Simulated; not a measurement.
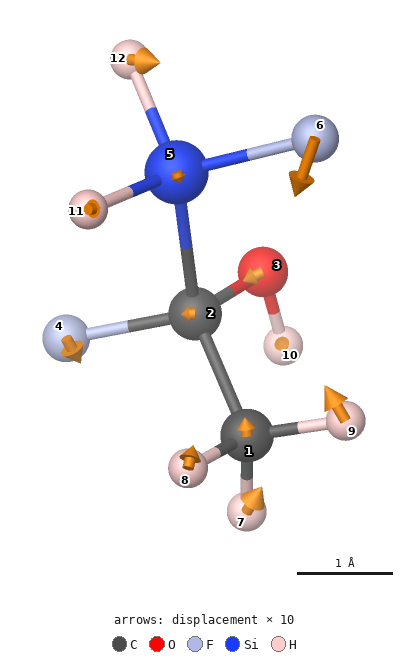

This is a relaxation of C2H6F2OSi. The starting structure is drawn; orange arrows show the displacements, 10 times their true length. The two geometries are superimposed by the best rigid fit.

A ball-and-stick model, seen from a free direction.

The start comes from PBE-D4/def2-SVP.

Method: RKS PBE0-D4/def2-TZVP. Set-up: force threshold 0.005 eV/Å; at most 150 steps.

Which element moves most?

Answer. Fluorine: up to 0.071 Å, against 0.044 Å for hydrogen.

What happened in the run?

Answer. F6 moves most after the best rigid fit: 0.071 Å. By element the largest moves are F 0.071 Å, H 0.044 Å, O 0.024 Å, C 0.020 Å, Si 0.013 Å. Among the contacts that change: Si5–F6 1.644 → 1.600 Å, C2–F4 1.432 → 1.413 Å, Si5–H11 1.499 → 1.482 Å, C1–H7 1.112 → 1.096 Å. Among the angles between lasting bonds that change: F4–C2–Si5 102.1° → 104.2°. After 7 geometry steps the energy has fallen by 0.068 eV. The largest force component goes from 0.96 to 0.0036 eV/Å.

The PBE0-D4/def2-TZVP relaxation behind this (12 atoms in its input) took 33 s of wall time on 4 threads of Arm Neoverse V2. Launch command: `dft run in.yaml --threads 4 --pin off --events-out ev --progress --plain --max-ram 10444MiB`. The host was shared, and the program was a development build.
